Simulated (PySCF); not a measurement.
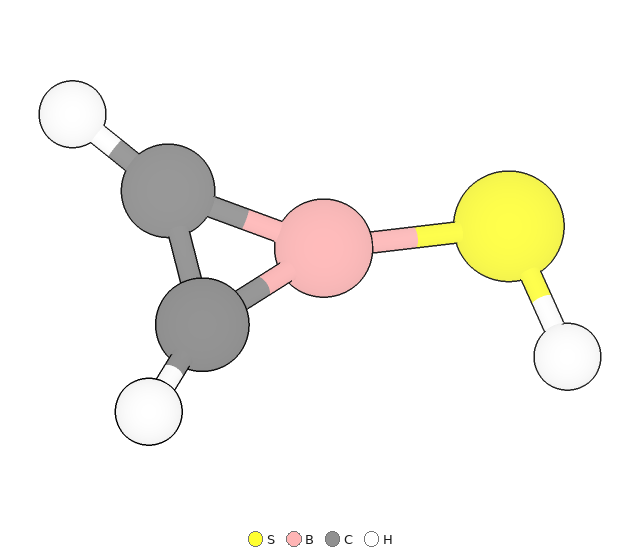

Computed geometry: PBE0-D4/def2-TZVP optimisation. No frequency run is at hand to confirm it as a minimum. Properties computed with RKS PBE-D4/def2-TZVPP, density fitting (PySCF 2.14.0).

### Estimate the dispersion correction.

−13.1 kJ/mol.

Timing: the PBE-D4/def2-TZVPP run behind this (7 atoms in its input) took 16 s of wall time on 2 threads of Arm Neoverse V1. The host was shared with other jobs, which can slow a run.
